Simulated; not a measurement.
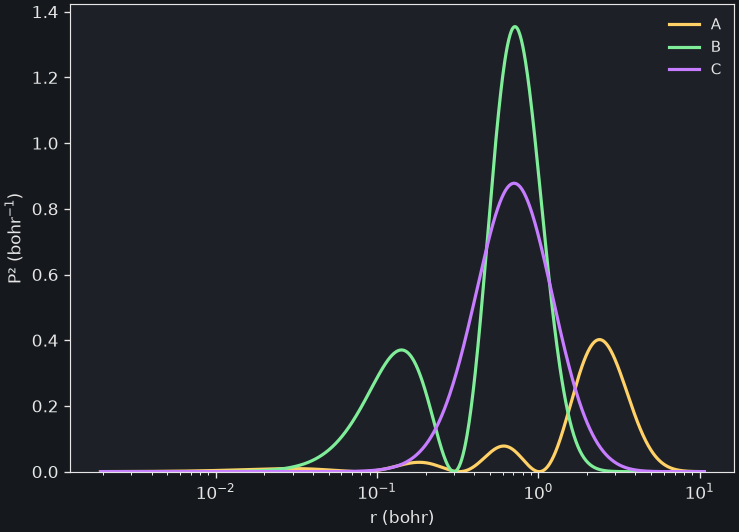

System: atomic iron (Fe), configuration [Ar] 3d6 4s2 (high spin). Method: non-relativistic Kohn-Sham, PBE, spin-polarised, spherical densities, point nucleus; computed with the in-house radial solver.

The plot shows the radial probability densities P² of 3d up, 3p up and 4s up.

Which curve belongs to which orbital?

A is 4s up; B is 3p up; C is 3d up. 3p up: outer maximum at 0.716 bohr, ⟨r⟩ = 0.860 bohr, 1 node, eigenvalue −61.2 eV; 3d up: outer maximum at 0.707 bohr, ⟨r⟩ = 1.10 bohr, 0 nodes, eigenvalue −9.17 eV; 4s up: outer maximum at 2.39 bohr, ⟨r⟩ = 2.96 bohr, 3 nodes, eigenvalue −5.52 eV.

Run time: the run behind this took 0.15 s (wall time) on one thread (processor not recorded).
